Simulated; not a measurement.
# CH₅SSi: molecular dynamics (part 1 of 3)

CH₅SSi, multiplicity 2, computed with UKS PBE0/def2-SVP.

It belongs to a series of runs on one base structure; here: dynamics from the highest image of the converged band.

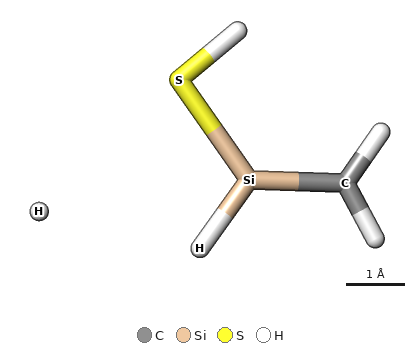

Fig. 1: The input geometry (stick view, seen at a tilt).

## Input file
```yaml
crystal:
  periodic: [false, false, false]
  atoms:
    - { symbol: C, position_ang: [-1.412897, 0.196946, -0.884599] }
    - { symbol: Si, position_ang: [-0.106218, 0.337837, 0.197908] }
    - { symbol: S, position_ang: [0.891344, -1.247317, 1.198552] }
    - { symbol: H, position_ang: [-1.867611, -0.75479, -1.169701] }
    - { symbol: H, position_ang: [-1.841717, 1.09605, -1.336563] }
    - { symbol: H, position_ang: [0.523558, 1.619021, 0.596236] }
    - { symbol: H, position_ang: [3.693234, 0.963555, 0.750927] }
    - { symbol: H, position_ang: [0.120305, -2.211301, 0.647228] }
magnetization:
  spin_polarized: true
  initial_magnetization: 1
basis:
  gaussian: { orbitals: def2-SVP }
hamiltonian:
  xc: pbe0
md:
  timestep: 0.5
  n_steps: 200
  ensemble: nve
  temperature: 100.0
  initial_velocities: maxwell_boltzmann
  seed: 6086
```

Hardware: 2 threads of Arm Neoverse V2, 24 GiB of memory available, shared host.

Launch command:
```bash
dft run input.yaml --threads 2 --pin off --max-ram 3072MiB --backend cpu --events-out ev --progress --plain --runs-dir out
```

## The program's output
```
Engine: dft, aarch64-unknown-linux-gnu
Functional definition: PBE0
  parameter a = 0.25
  parameter kappa = 0.804
  parameter beta = 0.06672455060314922
  exchange = (1 - a)*pbe_x(kappa = kappa, mu = beta*pi^2/3) + a*exact_x
  correlation = pbe_c(beta = beta)
786 factors; integrals over basis functions are off by at most 3.1e-4 eV
mean field evaluation 1: about -19805.6464 eV, gradient 3.6e1 eV
mean field evaluation 2: about -19789.1759 eV, gradient 5.6e1 eV
mean field evaluation 4: about -19812.7853 eV, gradient 2.9e0 eV
mean field evaluation 8: about -19812.8389 eV, gradient 7.0e-2 eV
mean field evaluation 16: about -19812.8389 eV, gradient 2.0e-4 eV
mean field -19812.83888906 eV, -728.1083995484 hartree, gradient 6.3e-5 eV, S^2 0.750018; 2 other end points of the search recorded, 0 dependent functions left out
the calculation of the forces begins
reference -19812.83891849 eV, -728.1084006299 hartree; 21, 20 occupied and 54, 55 virtual orbitals, 786 factors
md step     0: t =     0.00 fs  T =   100.0 K  F+E_penalty+E_count = -19812.83888906 eV  E_kin = 0.077556 eV  conserved = -19812.76133306 eV  (40 SCF iters)
these checks for a lower state are left out or cut short: starts, cluster_reference, orbital_swaps, neighbouring_geometries, increment
786 factors; integrals over basis functions are off by at most 3.1e-4 eV
mean field -19812.83759855 eV, -728.1083521229 hartree, gradient 1.9e-5 eV, S^2 0.750018; 0 other end points of the search recorded, 0 dependent functions left out
the calculation of the forces begins
reference -19812.83762800 eV, -728.1083532052 hartree; 21, 20 occupied and 54, 55 virtual orbitals, 786 factors
md step     1: t =     0.50 fs  T =    98.4 K  F+E_penalty+E_count = -19812.83759855 eV  E_kin = 0.076281 eV  conserved = -19812.76131732 eV  (28 SCF iters)
[... from here on the SCF iterations and repeated set-up lines of each step are left out, up to the last step ...]
md step     2: t =     1.00 fs  T =    93.8 K  F+E_penalty+E_count = -19812.83400962 eV  E_kin = 0.072739 eV  conserved = -19812.76127029 eV  (28 SCF iters)
md step     3: t =     1.50 fs  T =    87.2 K  F+E_penalty+E_count = -19812.82886547 eV  E_kin = 0.067662 eV  conserved = -19812.76120367 eV  (28 SCF iters)
md step     4: t =     2.00 fs  T =    80.0 K  F+E_penalty+E_count = -19812.82321492 eV  E_kin = 0.062080 eV  conserved = -19812.76113473 eV  (27 SCF iters)
md step     5: t =     2.50 fs  T =    73.6 K  F+E_penalty+E_count = -19812.81814106 eV  E_kin = 0.057060 eV  conserved = -19812.76108138 eV  (28 SCF iters)
md step     6: t =     3.00 fs  T =    68.9 K  F+E_penalty+E_count = -19812.81448174 eV  E_kin = 0.053425 eV  conserved = -19812.76105647 eV  (27 SCF iters)
md step     7: t =     3.50 fs  T =    66.5 K  F+E_penalty+E_count = -19812.81262987 eV  E_kin = 0.051566 eV  conserved = -19812.76106375 eV  (27 SCF iters)
md step     8: t =     4.00 fs  T =    66.2 K  F+E_penalty+E_count = -19812.81247324 eV  E_kin = 0.051376 eV  conserved = -19812.76109769 eV  (27 SCF iters)
md step     9: t =     4.50 fs  T =    67.5 K  F+E_penalty+E_count = -19812.81348133 eV  E_kin = 0.052336 eV  conserved = -19812.76114582 eV  (28 SCF iters)
md step    10: t =     5.00 fs  T =    69.2 K  F+E_penalty+E_count = -19812.81489841 eV  E_kin = 0.053705 eV  conserved = -19812.76119360 eV  (27 SCF iters)
md step    11: t =     5.50 fs  T =    70.6 K  F+E_penalty+E_count = -19812.81597183 eV  E_kin = 0.054743 eV  conserved = -19812.76122853 eV  (27 SCF iters)
md step    12: t =     6.00 fs  T =    70.8 K  F+E_penalty+E_count = -19812.81614786 eV  E_kin = 0.054905 eV  conserved = -19812.76124325 eV  (28 SCF iters)
md step    13: t =     6.50 fs  T =    69.6 K  F+E_penalty+E_count = -19812.81518843 eV  E_kin = 0.053952 eV  conserved = -19812.76123659 eV  (27 SCF iters)
md step    14: t =     7.00 fs  T =    67.0 K  F+E_penalty+E_count = -19812.81319188 eV  E_kin = 0.051979 eV  conserved = -19812.76121272 eV  (28 SCF iters)
md step    15: t =     7.50 fs  T =    63.6 K  F+E_penalty+E_count = -19812.81052789 eV  E_kin = 0.049348 eV  conserved = -19812.76117959 eV  (27 SCF iters)
md step    16: t =     8.00 fs  T =    60.0 K  F+E_penalty+E_count = -19812.80771339 eV  E_kin = 0.046567 eV  conserved = -19812.76114623 eV  (27 SCF iters)
md step    17: t =     8.50 fs  T =    56.9 K  F+E_penalty+E_count = -19812.80526822 eV  E_kin = 0.044147 eV  conserved = -19812.76112077 eV  (27 SCF iters)
md step    18: t =     9.00 fs  T =    54.8 K  F+E_penalty+E_count = -19812.80358932 eV  E_kin = 0.042481 eV  conserved = -19812.76110876 eV  (27 SCF iters)
md step    19: t =     9.50 fs  T =    53.9 K  F+E_penalty+E_count = -19812.80287364 eV  E_kin = 0.041764 eV  conserved = -19812.76110939 eV  (27 SCF iters)
md step    20: t =    10.00 fs  T =    54.1 K  F+E_penalty+E_count = -19812.80311580 eV  E_kin = 0.041996 eV  conserved = -19812.76111952 eV  (28 SCF iters)
md step    21: t =    10.50 fs  T =    55.5 K  F+E_penalty+E_count = -19812.80416171 eV  E_kin = 0.043028 eV  conserved = -19812.76113343 eV  (28 SCF iters)
md step    22: t =    11.00 fs  T =    57.6 K  F+E_penalty+E_count = -19812.80579626 eV  E_kin = 0.044650 eV  conserved = -19812.76114598 eV  (28 SCF iters)
md step    23: t =    11.50 fs  T =    60.2 K  F+E_penalty+E_count = -19812.80781935 eV  E_kin = 0.046664 eV  conserved = -19812.76115570 eV  (26 SCF iters)
md step    24: t =    12.00 fs  T =    63.1 K  F+E_penalty+E_count = -19812.81007249 eV  E_kin = 0.048908 eV  conserved = -19812.76116426 eV  (27 SCF iters)
md step    25: t =    12.50 fs  T =    66.1 K  F+E_penalty+E_count = -19812.81241179 eV  E_kin = 0.051236 eV  conserved = -19812.76117557 eV  (28 SCF iters)
md step    26: t =    13.00 fs  T =    68.9 K  F+E_penalty+E_count = -19812.81464996 eV  E_kin = 0.053458 eV  conserved = -19812.76119192 eV  (27 SCF iters)
md step    27: t =    13.50 fs  T =    71.3 K  F+E_penalty+E_count = -19812.81651925 eV  E_kin = 0.055306 eV  conserved = -19812.76121326 eV  (28 SCF iters)
md step    28: t =    14.00 fs  T =    72.8 K  F+E_penalty+E_count = -19812.81768750 eV  E_kin = 0.056454 eV  conserved = -19812.76123358 eV  (41 SCF iters)
md step    29: t =    14.50 fs  T =    73.0 K  F+E_penalty+E_count = -19812.81784488 eV  E_kin = 0.056600 eV  conserved = -19812.76124511 eV  (29 SCF iters)
md step    30: t =    15.00 fs  T =    71.7 K  F+E_penalty+E_count = -19812.81682203 eV  E_kin = 0.055581 eV  conserved = -19812.76124133 eV  (27 SCF iters)
md step    31: t =    15.50 fs  T =    68.9 K  F+E_penalty+E_count = -19812.81468859 eV  E_kin = 0.053468 eV  conserved = -19812.76122010 eV  (28 SCF iters)
md step    32: t =    16.00 fs  T =    65.2 K  F+E_penalty+E_count = -19812.81178422 eV  E_kin = 0.050599 eV  conserved = -19812.76118535 eV  (28 SCF iters)
md step    33: t =    16.50 fs  T =    61.3 K  F+E_penalty+E_count = -19812.80865988 eV  E_kin = 0.047515 eV  conserved = -19812.76114529 eV  (28 SCF iters)
md step    34: t =    17.00 fs  T =    57.8 K  F+E_penalty+E_count = -19812.80594657 eV  E_kin = 0.044836 eV  conserved = -19812.76111063 eV  (28 SCF iters)
md step    35: t =    17.50 fs  T =    55.6 K  F+E_penalty+E_count = -19812.80418961 eV  E_kin = 0.043099 eV  conserved = -19812.76109081 eV  (28 SCF iters)
md step    36: t =    18.00 fs  T =    54.9 K  F+E_penalty+E_count = -19812.80370218 eV  E_kin = 0.042611 eV  conserved = -19812.76109108 eV  (28 SCF iters)
md step    37: t =    18.50 fs  T =    55.9 K  F+E_penalty+E_count = -19812.80448296 eV  E_kin = 0.043372 eV  conserved = -19812.76111108 eV  (27 SCF iters)
md step    38: t =    19.00 fs  T =    58.1 K  F+E_penalty+E_count = -19812.80622223 eV  E_kin = 0.045077 eV  conserved = -19812.76114478 eV  (28 SCF iters)
md step    39: t =    19.50 fs  T =    60.9 K  F+E_penalty+E_count = -19812.80839424 eV  E_kin = 0.047212 eV  conserved = -19812.76118265 eV  (28 SCF iters)
md step    40: t =    20.00 fs  T =    63.4 K  F+E_penalty+E_count = -19812.81040597 eV  E_kin = 0.049191 eV  conserved = -19812.76121456 eV  (27 SCF iters)
md step    41: t =    20.50 fs  T =    65.1 K  F+E_penalty+E_count = -19812.81175691 eV  E_kin = 0.050525 eV  conserved = -19812.76123233 eV  (28 SCF iters)
md step    42: t =    21.00 fs  T =    65.7 K  F+E_penalty+E_count = -19812.81216406 eV  E_kin = 0.050931 eV  conserved = -19812.76123258 eV  (28 SCF iters)
md step    43: t =    21.50 fs  T =    65.0 K  F+E_penalty+E_count = -19812.81161503 eV  E_kin = 0.050398 eV  conserved = -19812.76121743 eV  (27 SCF iters)
md step    44: t =    22.00 fs  T =    63.4 K  F+E_penalty+E_count = -19812.81033728 eV  E_kin = 0.049144 eV  conserved = -19812.76119332 eV  (28 SCF iters)
md step    45: t =    22.50 fs  T =    61.3 K  F+E_penalty+E_count = -19812.80869843 eV  E_kin = 0.047530 eV  conserved = -19812.76116877 eV  (28 SCF iters)
md step    46: t =    23.00 fs  T =    59.2 K  F+E_penalty+E_count = -19812.80707500 eV  E_kin = 0.045924 eV  conserved = -19812.76115113 eV  (28 SCF iters)
md step    47: t =    23.50 fs  T =    57.5 K  F+E_penalty+E_count = -19812.80573911 eV  E_kin = 0.044595 eV  conserved = -19812.76114418 eV  (28 SCF iters)
md step    48: t =    24.00 fs  T =    56.3 K  F+E_penalty+E_count = -19812.80480216 eV  E_kin = 0.043656 eV  conserved = -19812.76114603 eV  (28 SCF iters)
md step    49: t =    24.50 fs  T =    55.6 K  F+E_penalty+E_count = -19812.80423475 eV  E_kin = 0.043082 eV  conserved = -19812.76115225 eV  (27 SCF iters)
md step    50: t =    25.00 fs  T =    55.2 K  F+E_penalty+E_count = -19812.80393799 eV  E_kin = 0.042781 eV  conserved = -19812.76115723 eV  (28 SCF iters)
md step    51: t =    25.50 fs  T =    55.0 K  F+E_penalty+E_count = -19812.80383034 eV  E_kin = 0.042673 eV  conserved = -19812.76115732 eV  (28 SCF iters)
md step    52: t =    26.00 fs  T =    55.1 K  F+E_penalty+E_count = -19812.80390504 eV  E_kin = 0.042753 eV  conserved = -19812.76115232 eV  (28 SCF iters)
md step    53: t =    26.50 fs  T =    55.6 K  F+E_penalty+E_count = -19812.80423450 eV  E_kin = 0.043089 eV  conserved = -19812.76114529 eV  (28 SCF iters)
md step    54: t =    27.00 fs  T =    56.5 K  F+E_penalty+E_count = -19812.80492397 eV  E_kin = 0.043783 eV  conserved = -19812.76114110 eV  (27 SCF iters)
md step    55: t =    27.50 fs  T =    57.9 K  F+E_penalty+E_count = -19812.80603702 eV  E_kin = 0.044893 eV  conserved = -19812.76114359 eV  (27 SCF iters)
md step    56: t =    28.00 fs  T =    59.8 K  F+E_penalty+E_count = -19812.80752930 eV  E_kin = 0.046373 eV  conserved = -19812.76115604 eV  (27 SCF iters)
md step    57: t =    28.50 fs  T =    61.9 K  F+E_penalty+E_count = -19812.80921056 eV  E_kin = 0.048034 eV  conserved = -19812.76117686 eV  (28 SCF iters)
md step    58: t =    29.00 fs  T =    63.9 K  F+E_penalty+E_count = -19812.81076302 eV  E_kin = 0.049561 eV  conserved = -19812.76120162 eV  (41 SCF iters)
md step    59: t =    29.50 fs  T =    65.2 K  F+E_penalty+E_count = -19812.81180962 eV  E_kin = 0.050586 eV  conserved = -19812.76122348 eV  (27 SCF iters)
md step    60: t =    30.00 fs  T =    65.5 K  F+E_penalty+E_count = -19812.81202062 eV  E_kin = 0.050786 eV  conserved = -19812.76123487 eV  (28 SCF iters)
md step    61: t =    30.50 fs  T =    64.5 K  F+E_penalty+E_count = -19812.81123074 eV  E_kin = 0.050001 eV  conserved = -19812.76122995 eV  (28 SCF iters)
md step    62: t =    31.00 fs  T =    62.3 K  F+E_penalty+E_count = -19812.80952991 eV  E_kin = 0.048323 eV  conserved = -19812.76120689 eV  (28 SCF iters)
md step    63: t =    31.50 fs  T =    59.5 K  F+E_penalty+E_count = -19812.80729153 eV  E_kin = 0.046122 eV  conserved = -19812.76116916 eV  (28 SCF iters)
md step    64: t =    32.00 fs  T =    56.7 K  F+E_penalty+E_count = -19812.80511505 eV  E_kin = 0.043989 eV  conserved = -19812.76112607 eV  (28 SCF iters)
md step    65: t =    32.50 fs  T =    54.9 K  F+E_penalty+E_count = -19812.80368098 eV  E_kin = 0.042591 eV  conserved = -19812.76108997 eV  (28 SCF iters)
md step    66: t =    33.00 fs  T =    54.8 K  F+E_penalty+E_count = -19812.80355363 eV  E_kin = 0.042480 eV  conserved = -19812.76107349 eV  (27 SCF iters)
md step    67: t =    33.50 fs  T =    56.6 K  F+E_penalty+E_count = -19812.80498775 eV  E_kin = 0.043904 eV  conserved = -19812.76108420 eV  (27 SCF iters)
md step    68: t =    34.00 fs  T =    60.2 K  F+E_penalty+E_count = -19812.80781159 eV  E_kin = 0.046690 eV  conserved = -19812.76112158 eV  (27 SCF iters)
md step    69: t =    34.50 fs  T =    64.8 K  F+E_penalty+E_count = -19812.81143510 eV  E_kin = 0.050258 eV  conserved = -19812.76117661 eV  (28 SCF iters)
md step    70: t =    35.00 fs  T =    69.3 K  F+E_penalty+E_count = -19812.81499027 eV  E_kin = 0.053756 eV  conserved = -19812.76123460 eV  (28 SCF iters)
md step    71: t =    35.50 fs  T =    72.6 K  F+E_penalty+E_count = -19812.81756040 eV  E_kin = 0.056281 eV  conserved = -19812.76127983 eV  (27 SCF iters)
md step    72: t =    36.00 fs  T =    73.7 K  F+E_penalty+E_count = -19812.81842441 eV  E_kin = 0.057124 eV  conserved = -19812.76130053 eV  (27 SCF iters)
md step    73: t =    36.50 fs  T =    72.1 K  F+E_penalty+E_count = -19812.81724108 eV  E_kin = 0.055949 eV  conserved = -19812.76129231 eV  (29 SCF iters)
md step    74: t =    37.00 fs  T =    68.2 K  F+E_penalty+E_count = -19812.81412384 eV  E_kin = 0.052866 eV  conserved = -19812.76125821 eV  (28 SCF iters)
md step    75: t =    37.50 fs  T =    62.4 K  F+E_penalty+E_count = -19812.80959791 eV  E_kin = 0.048391 eV  conserved = -19812.76120690 eV  (27 SCF iters)
md step    76: t =    38.00 fs  T =    55.8 K  F+E_penalty+E_count = -19812.80446448 eV  E_kin = 0.043314 eV  conserved = -19812.76115077 eV  (28 SCF iters)
md step    77: t =    38.50 fs  T =    49.7 K  F+E_penalty+E_count = -19812.79961156 eV  E_kin = 0.038511 eV  conserved = -19812.76110088 eV  (27 SCF iters)
md step    78: t =    39.00 fs  T =    44.8 K  F+E_penalty+E_count = -19812.79582619 eV  E_kin = 0.034759 eV  conserved = -19812.76106729 eV  (26 SCF iters)
md step    79: t =    39.50 fs  T =    42.0 K  F+E_penalty+E_count = -19812.79363947 eV  E_kin = 0.032584 eV  conserved = -19812.76105548 eV  (26 SCF iters)
md step    80: t =    40.00 fs  T =    41.5 K  F+E_penalty+E_count = -19812.79323930 eV  E_kin = 0.032173 eV  conserved = -19812.76106604 eV  (27 SCF iters)
md step    81: t =    40.50 fs  T =    43.0 K  F+E_penalty+E_count = -19812.79446075 eV  E_kin = 0.033366 eV  conserved = -19812.76109492 eV  (27 SCF iters)
md step    82: t =    41.00 fs  T =    46.1 K  F+E_penalty+E_count = -19812.79685089 eV  E_kin = 0.035717 eV  conserved = -19812.76113438 eV  (27 SCF iters)
md step    83: t =    41.50 fs  T =    49.8 K  F+E_penalty+E_count = -19812.79979004 eV  E_kin = 0.038615 eV  conserved = -19812.76117528 eV  (26 SCF iters)
md step    84: t =    42.00 fs  T =    53.4 K  F+E_penalty+E_count = -19812.80263689 eV  E_kin = 0.041428 eV  conserved = -19812.76120858 eV  (26 SCF iters)
md step    85: t =    42.50 fs  T =    56.3 K  F+E_penalty+E_count = -19812.80486563 eV  E_kin = 0.043636 eV  conserved = -19812.76122946 eV  (27 SCF iters)
md step    86: t =    43.00 fs  T =    57.9 K  F+E_penalty+E_count = -19812.80615613 eV  E_kin = 0.044921 eV  conserved = -19812.76123495 eV  (28 SCF iters)
md step    87: t =    43.50 fs  T =    58.3 K  F+E_penalty+E_count = -19812.80643261 eV  E_kin = 0.045206 eV  conserved = -19812.76122624 eV  (28 SCF iters)
md step    88: t =    44.00 fs  T =    57.6 K  F+E_penalty+E_count = -19812.80584520 eV  E_kin = 0.044638 eV  conserved = -19812.76120671 eV  (33 SCF iters)
md step    89: t =    44.50 fs  T =    56.1 K  F+E_penalty+E_count = -19812.80471541 eV  E_kin = 0.043534 eV  conserved = -19812.76118092 eV  (27 SCF iters)
md step    90: t =    45.00 fs  T =    54.6 K  F+E_penalty+E_count = -19812.80346309 eV  E_kin = 0.042310 eV  conserved = -19812.76115348 eV  (27 SCF iters)
md step    91: t =    45.50 fs  T =    53.4 K  F+E_penalty+E_count = -19812.80252880 eV  E_kin = 0.041399 eV  conserved = -19812.76112947 eV  (28 SCF iters)
md step    92: t =    46.00 fs  T =    53.1 K  F+E_penalty+E_count = -19812.80229482 eV  E_kin = 0.041181 eV  conserved = -19812.76111354 eV  (27 SCF iters)
md step    93: t =    46.50 fs  T =    54.0 K  F+E_penalty+E_count = -19812.80301223 eV  E_kin = 0.041903 eV  conserved = -19812.76110937 eV  (26 SCF iters)
md step    94: t =    47.00 fs  T =    56.3 K  F+E_penalty+E_count = -19812.80474524 eV  E_kin = 0.043627 eV  conserved = -19812.76111848 eV  (26 SCF iters)
md step    95: t =    47.50 fs  T =    59.6 K  F+E_penalty+E_count = -19812.80734905 eV  E_kin = 0.046210 eV  conserved = -19812.76113951 eV  (27 SCF iters)
md step    96: t =    48.00 fs  T =    63.6 K  F+E_penalty+E_count = -19812.81049197 eV  E_kin = 0.049324 eV  conserved = -19812.76116806 eV  (28 SCF iters)
md step    97: t =    48.50 fs  T =    67.7 K  F+E_penalty+E_count = -19812.81372035 eV  E_kin = 0.052522 eV  conserved = -19812.76119875 eV  (28 SCF iters)
md step    98: t =    49.00 fs  T =    71.3 K  F+E_penalty+E_count = -19812.81654591 eV  E_kin = 0.055320 eV  conserved = -19812.76122570 eV  (27 SCF iters)
md step    99: t =    49.50 fs  T =    73.9 K  F+E_penalty+E_count = -19812.81853507 eV  E_kin = 0.057290 eV  conserved = -19812.76124464 eV  (27 SCF iters)
md step   100: t =    50.00 fs  T =    74.9 K  F+E_penalty+E_count = -19812.81937714 eV  E_kin = 0.058124 eV  conserved = -19812.76125306 eV  (28 SCF iters)
md step   101: t =    50.50 fs  T =    74.4 K  F+E_penalty+E_count = -19812.81892433 eV  E_kin = 0.057674 eV  conserved = -19812.76125040 eV  (28 SCF iters)
md step   102: t =    51.00 fs  T =    72.2 K  F+E_penalty+E_count = -19812.81720421 eV  E_kin = 0.055967 eV  conserved = -19812.76123721 eV  (28 SCF iters)
md step   103: t =    51.50 fs  T =    68.6 K  F+E_penalty+E_count = -19812.81441327 eV  E_kin = 0.053198 eV  conserved = -19812.76121488 eV  (27 SCF iters)
md step   104: t =    52.00 fs  T =    64.1 K  F+E_penalty+E_count = -19812.81089609 eV  E_kin = 0.049710 eV  conserved = -19812.76118561 eV  (28 SCF iters)
md step   105: t =    52.50 fs  T =    59.3 K  F+E_penalty+E_count = -19812.80711020 eV  E_kin = 0.045957 eV  conserved = -19812.76115345 eV  (28 SCF iters)
md step   106: t =    53.00 fs  T =    54.7 K  F+E_penalty+E_count = -19812.80356755 eV  E_kin = 0.042445 eV  conserved = -19812.76112224 eV  (28 SCF iters)
md step   107: t =    53.50 fs  T =    51.1 K  F+E_penalty+E_count = -19812.80075876 eV  E_kin = 0.039660 eV  conserved = -19812.76109835 eV  (28 SCF iters)
```

Time and hardware: the PBE0/def2-SVP dynamics run behind this (8 atoms in its input) took 5.7 min of wall time on 2 threads of Arm Neoverse V2. The machine was shared, so the time is rough. The program was a development build.
